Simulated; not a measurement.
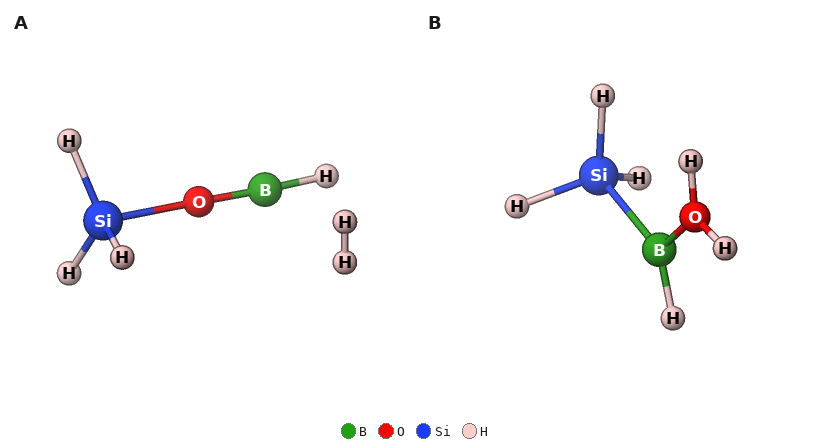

2 stationary structures of one formula. The species has charge +1 and is a spin singlet. Geometries: PBE0-D4/def2-TZVP. Electronic energies: RHF-CCSD(T) (frozen core)/def2-TZVPP, without zero-point energy. No frequency run is at hand to confirm each as a minimum. Each is one conformer, not always the lowest.

**Rank them by energy, lowest first.**

A is lowest; B lies 23.3 kcal/mol above it.

Give E(B) − E(A) in kcal/mol at these levels too: PBE0-D4/def2-TZVP; PBE-D4/def2-TZVPP; RHF-CCSD(T) (frozen core)/def2-TZVPP; B3LYP-D4/def2-TZVPP; r2SCAN-D4/def2-TZVPP; PBE0-D4/def2-TZVPP; ωB97M-V/def2-TZVPP.

```csv
level,E(B) − E(A) (kcal/mol)
PBE0-D4/def2-TZVP,+18.5
PBE-D4/def2-TZVPP,+18.7
RHF-CCSD(T) (frozen core)/def2-TZVPP,+23.3
B3LYP-D4/def2-TZVPP,+25.3
r2SCAN-D4/def2-TZVPP,+20.9
PBE0-D4/def2-TZVPP,+17.1
ωB97M-V/def2-TZVPP,+23.7
```

Run times: 14 timed runs behind this (inputs of 9 atoms) took 1.2 to 24 s of wall time each (median 2.5 s), on 2 threads of Arm Neoverse V2. The hosts were shared with other jobs. The program was a development build.
